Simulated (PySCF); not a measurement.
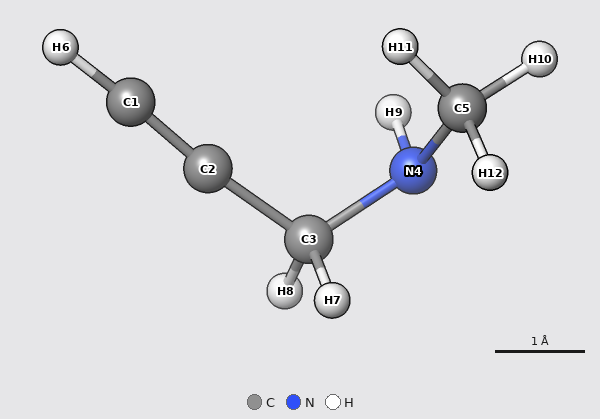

Figure 1. The input geometry (ball-and-stick view, seen at a tilt; atoms are numbered from 1 in the order of the input). Bond lengths as drawn: C–C 1.20 to 1.46 Å, C–H 1.05 to 1.10 Å, C–N 1.45 to 1.46 Å and H–N 1.02 Å.

## Run report: C$_{4}$H$_{7}$N, spin–spin coupling calculation

C$_{4}$H$_{7}$N (n-methylpropargylamine), computed with X3LYP/pcJ-1 indirect spin-spin coupling, non-relativistic, gas phase (PySCF 2.14.0).

The geometry comes from this level: GFN2-xTB. It belongs to a series of runs on one base structure; here: X3LYP/pcJ-1; grid level 1. Figures and captions count atoms from 1; the log counts them from 0 in places.

## The input
```
{"job": {"kind": "j", "xc": "X3LYP", "basis": "pcJ-1", "grid": 1}, "charge": 0, "multiplicity": 1}
C      2.116828     1.041690    -0.491783
C      1.395860     0.088904    -0.413110
C      0.445701    -0.998532    -0.217865
N     -0.644064    -0.678469     0.692804
C     -1.520178     0.365384     0.199408
H      2.776312     1.851499    -0.593767
H      0.007935    -1.273888    -1.184137
H      0.975698    -1.869250     0.183835
H     -0.260692    -0.404853     1.593581
H     -2.301081     0.543670     0.936785
H     -1.004509     1.314090    -0.007941
H     -1.986611     0.019069    -0.723836
```

The first line tells a small driver script what to run in PySCF; the rest is the geometry in Å.

Run on 1 CPU thread, shared host.

Launch command:
```bash
OMP_NUM_THREADS=1 python <driver script> task.json out
```

## What the program printed
```
final grid: 43144 points
cycle   1  E = -211.1680303876  dE =  4.829e-01  |g| = 4.350e-01  |ddm| = 2.881e+00
cycle   2  E = -211.1681749163  dE = -1.445e-04  |g| = 4.390e-01  |ddm| = 8.464e-01
cycle   3  E = -211.2127311580  dE = -4.456e-02  |g| = 7.777e-02  |ddm| = 4.333e-01
cycle   4  E = -211.2135358716  dE = -8.047e-04  |g| = 4.366e-02  |ddm| = 8.678e-02
cycle   5  E = -211.2139157114  dE = -3.798e-04  |g| = 1.667e-02  |ddm| = 3.634e-02
cycle   6  E = -211.2139761374  dE = -6.043e-05  |g| = 4.812e-03  |ddm| = 1.348e-02
cycle   7  E = -211.2139815142  dE = -5.377e-06  |g| = 6.693e-04  |ddm| = 3.991e-03
cycle   8  E = -211.2139816090  dE = -9.485e-08  |g| = 2.121e-04  |ddm| = 7.078e-04
cycle   9  E = -211.2139816193  dE = -1.021e-08  |g| = 2.613e-05  |ddm| = 1.878e-04
cycle  10  E = -211.2139816194  dE = -1.726e-10  |g| = 4.125e-06  |ddm| = 4.029e-05
converged SCF energy = -211.2139816194

Indirect spin-spin couplings (Hz)
  i      j    bonds     total        FC       PSO       DSO        SD
  0 C    1 C    1    190.123   182.530     7.492     0.100         -
  0 C    2 C    2     10.538    10.797    -0.124    -0.136         -
  0 C    3 N    3     -0.735    -0.913     0.076     0.029     0.074
  0 C    4 C    4     -0.160    -0.140     0.011    -0.031         -
  0 C    5 H    1    262.765   263.444    -1.102     0.423         -
  0 C    6 H    3      4.802     4.409     0.848    -0.455         -
  0 C    7 H    3      5.087     4.702     0.843    -0.458         -
  0 C    8 H    4     -0.320    -0.160    -0.024    -0.136         -
  0 C    9 H    5      0.246     0.306     0.200    -0.260         -
  0 C   10 H    5      0.717     0.910    -0.330     0.137         -
  1 C    2 C    1     69.899    71.412    -1.743     0.230         -
  1 C    3 N    2      0.888     0.527     0.307    -0.003     0.056
  1 C    4 C    3      1.522     1.524    -0.018     0.015         -
  1 C    5 H    2     50.278    45.555     5.940    -1.217         -
  1 C    6 H    2     -7.314    -7.222    -0.006    -0.087         -
  1 C    7 H    2     -7.399    -7.297     0.000    -0.102         -
  1 C    8 H    3      2.401     2.350    -0.018     0.069         -
  1 C    9 H    4     -0.494    -0.497     0.297    -0.294         -
  1 C   10 H    4      0.838     0.734    -0.221     0.325         -
  1 C   11 H    4      0.526     0.509     0.098    -0.081         -
  2 C    3 N    1     -3.295    -2.576     0.081    -0.089    -0.711
  2 C    4 C    2     -1.370    -1.102    -0.247    -0.021         -
  2 C    5 H    3      3.372     3.347     0.513    -0.487         -
  2 C    6 H    1    147.648   146.328     0.394     0.926         -
  2 C    7 H    1    147.549   146.222     0.435     0.892         -
  2 C    8 H    2     -1.957    -1.967     0.328    -0.318         -
  2 C    9 H    3     14.495    14.551     0.476    -0.532         -
  2 C   10 H    3      3.574     3.613     0.005    -0.044         -
  2 C   11 H    3      2.070     2.092    -0.016    -0.005         -
  3 N    4 C    1     -4.668    -4.009     0.114    -0.074    -0.700
  3 N    5 H    4      0.285     0.284    -0.092     0.125    -0.033
  3 N    6 H    2     -1.854    -1.683    -0.231     0.053     0.008
  3 N    7 H    2     -2.592    -2.517    -0.161     0.056     0.030
  3 N    8 H    1    -70.299   -67.119    -2.632    -0.354    -0.194
  3 N    9 H    2     -3.095    -2.988    -0.193     0.081     0.005
  3 N   10 H    2     -0.368    -0.254    -0.246     0.121     0.011
  3 N   11 H    2     -2.383    -2.262    -0.188     0.072    -0.006
  4 C    6 H    3      2.881     2.870     0.010     0.000         -
  4 C    7 H    3     10.858    10.914     0.503    -0.559         -
  4 C    8 H    2     -1.483    -1.485     0.415    -0.412         -
  4 C    9 H    1    140.723   139.312     0.751     0.660         -
  4 C   10 H    1    137.353   135.971     0.663     0.719         -
  4 C   11 H    1    140.703   139.287     0.714     0.702         -
  5 H    6 H    4     -3.313    -3.255     1.556    -1.614         -
  5 H    7 H    4     -3.585    -3.523     1.560    -1.622         -
  5 H    9 H    6     -0.152    -0.053     0.848    -0.948         -
  6 H    7 H    2    -18.643   -18.703     2.321    -2.261         -
  6 H    8 H    3     15.270    15.336     3.625    -3.692         -
  6 H   10 H    4      0.614     0.729     0.452    -0.568         -
  7 H    8 H    3      1.957     2.057     0.541    -0.641         -
  7 H    9 H    4      0.855     0.920     1.869    -1.933         -
  7 H   10 H    4     -0.994    -0.865     1.812    -1.940         -
  7 H   11 H    4      0.158     0.262     1.565    -1.668         -
  8 H    9 H    3      3.111     3.224     0.465    -0.578         -
  8 H   10 H    3      1.773     1.936     0.773    -0.937         -
  8 H   11 H    3     15.490    15.590     3.637    -3.737         -
  9 H   10 H    2    -11.212   -11.241     2.636    -2.606         -
  9 H   11 H    2    -14.794   -14.797     2.667    -2.664         -
 10 H   11 H    2    -10.713   -10.760     2.491    -2.444         -
```

## Key numbers

```tsv
quantity	value
outcome	converged
total energy	−211.213982 hartree
HOMO	−6.45 eV
LUMO	0.85 eV
dipole moment	0.62 D
wall time	13 s
peak memory	0.89 GiB
```

## Notes

Settings chosen away from the usual ones: X3LYP/pcJ-1; grid level 1.

Hardware: one thread of AMD EPYC 7B13. The machine was shared with other jobs.
